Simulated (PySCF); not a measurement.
# Excited-state calculation, with input and output: C₆H₆FP

System: C₆H₆FP.
Method: TDDFT PBE0/def2-SVPD, vertical, gas phase, core orbitals frozen in the response (PySCF 2.14.0).

The geometry comes from this level: GFN2-xTB.

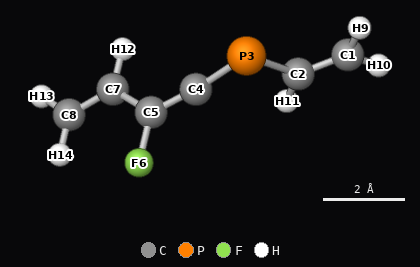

Figure 1. The structure as given in the input (ball-and-stick view, seen at a tilt; atoms are numbered from 1 in the order of the input). Bond lengths as drawn: C–C 1.31 to 1.45 Å, C–F 1.36 Å, C–H 1.08 Å and C–P 1.64 to 1.82 Å.

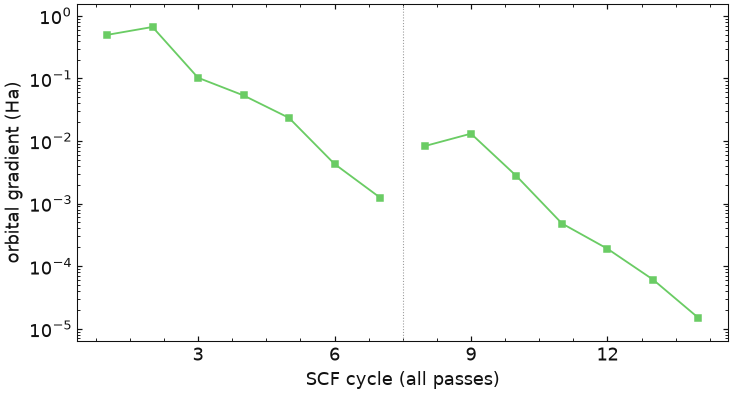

Figure 2. Convergence of the self-consistent field: orbital gradient against the SCF cycle. The dotted line marks the change from a coarse to the final integration grid. The first 7 cycles use a coarse grid, the final grid takes over at cycle 8, and the field converges after 14 cycles in all.

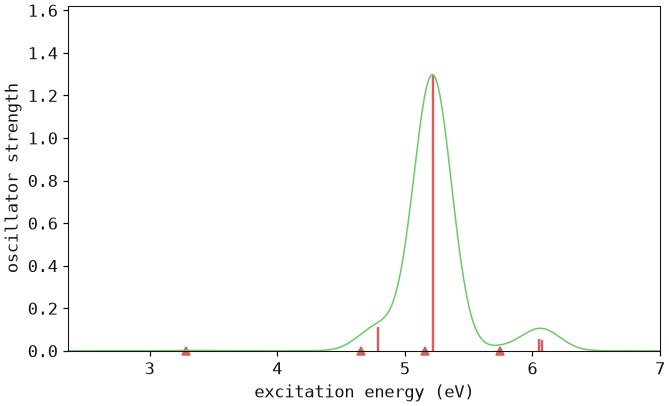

Figure 3. Computed excitations as sticks (degenerate states added up, dark ones marked on the axis), with a Gaussian envelope of 0.35 eV full width at half maximum, scaled to the tallest. Of the 8 states the lowest lies at 3.29 eV (f = 0.002); the strongest line is at 5.22 eV, or 238 nm (f = 1.298).

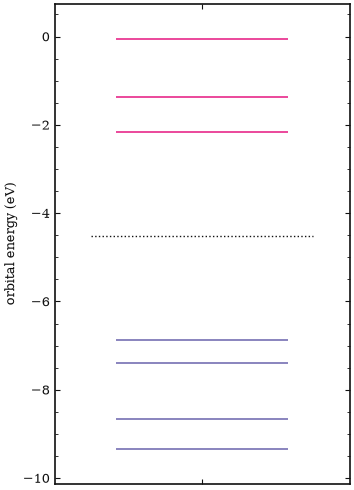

Figure 4. Orbital energies near the frontier; the dotted line parts filled from empty levels, and levels within 0.02 eV of each other stand side by side. Highest filled −6.86 eV, lowest empty −2.17 eV, 4.69 eV apart.

The input and output of the run follow.

**Input**
```
{"job": {"kind": "uv", "xc": "PBE0", "basis": "def2-SVPD", "nstates": 8, "ntriplets": 3}, "charge": 0, "multiplicity": 1}
C      3.774462     0.080745     0.495285
C      2.469697    -0.125002     0.378524
P      1.349954    -0.028081     1.815477
C     -0.074700    -0.329236     1.067885
C     -1.296544    -0.517440     0.627682
F     -1.804976    -1.782064     0.561073
C     -2.173334     0.525499     0.130513
C     -3.381651     0.291753    -0.369951
H      4.228946     0.315425     1.444324
H      4.439984     0.022759    -0.351229
H      2.020352    -0.361678    -0.576817
H     -1.765739     1.524268     0.198707
H     -4.007599     1.089819    -0.728513
H     -3.779529    -0.707239    -0.435102
```

The first line tells a small driver script what to run in PySCF; the rest is the geometry in Å.

Launch command:
```bash
OMP_NUM_THREADS=1 python <driver script> task.json out
```

**What the program printed**
```
coarse grid: 12952 points
cycle   1  E = -672.3449175150  dE =  1.028e+00  |g| = 4.975e-01  |ddm| = 6.719e+00
cycle   2  E = -672.3061858792  dE =  3.873e-02  |g| = 6.662e-01  |ddm| = 1.718e+00
cycle   3  E = -672.3985597924  dE = -9.237e-02  |g| = 1.028e-01  |ddm| = 9.347e-01
cycle   4  E = -672.4004600766  dE = -1.900e-03  |g| = 5.362e-02  |ddm| = 2.331e-01
cycle   5  E = -672.4011603002  dE = -7.002e-04  |g| = 2.344e-02  |ddm| = 1.149e-01
cycle   6  E = -672.4013049283  dE = -1.446e-04  |g| = 4.301e-03  |ddm| = 4.033e-02
cycle   7  E = -672.4013096001  dE = -4.672e-06  |g| = 1.247e-03  |ddm| = 9.521e-03
final grid: 123016 points
cycle   8  E = -672.4871543069  dE = -2.429e-05  |g| = 8.363e-03  |ddm| = 1.199e-01
cycle   9  E = -672.4871244895  dE =  2.982e-05  |g| = 1.312e-02  |ddm| = 3.773e-02
cycle  10  E = -672.4871721003  dE = -4.761e-05  |g| = 2.751e-03  |ddm| = 2.570e-02
cycle  11  E = -672.4871742793  dE = -2.179e-06  |g| = 4.797e-04  |ddm| = 4.920e-03
cycle  12  E = -672.4871743383  dE = -5.899e-08  |g| = 1.892e-04  |ddm| = 1.249e-03
cycle  13  E = -672.4871743471  dE = -8.868e-09  |g| = 6.091e-05  |ddm| = 4.096e-04
cycle  14  E = -672.4871743480  dE = -8.945e-10  |g| = 1.483e-05  |ddm| = 1.275e-04
converged SCF energy = -672.4871743480

Static polarisability (au): isotropic 118.502, principal 71.015 76.802 207.690

Singlet excitations
state   eV       nm        f      main configurations
  1   3.2873    377.2   0.00155   H->L 0.98
  2   4.6567    266.2   0.00356   H-1->L+1 0.94
  3   4.7883    258.9   0.11042   H-1->L 0.76, H->L+1 0.12
  4   5.1559    240.5   0.00881   H-2->L 0.89
  5   5.2170    237.7   1.29789   H->L+1 0.81, H-1->L 0.12
  6   5.7481    215.7   0.01491   H->L+2 0.90
  7   6.0547    204.8   0.05327   H-4->L 0.36, H-3->L 0.34, H-1->L+2 0.21
  8   6.0784    204.0   0.05210   H-4->L 0.52, H-1->L+2 0.21, H-3->L 0.17

Triplet excitations (Tamm-Dancoff, eV): 2.6312 2.8462 3.0815
```

**Summary**

| quantity | value |
| --- | --- |
| outcome | converged |
| total energy | −672.487174 hartree |
| HOMO | −6.86 eV |
| LUMO | −2.17 eV |
| dipole moment | 2.08 D |
| mean polarisability | 118.50 a.u. |
| lowest singlet excitation | 3.29 eV |
| hardware | 1 CPU thread, shared host |
| wall time | 33 s |
| peak memory | 0.85 GiB |

Hardware used: one thread of Arm Neoverse V1. The machine was shared with other jobs.
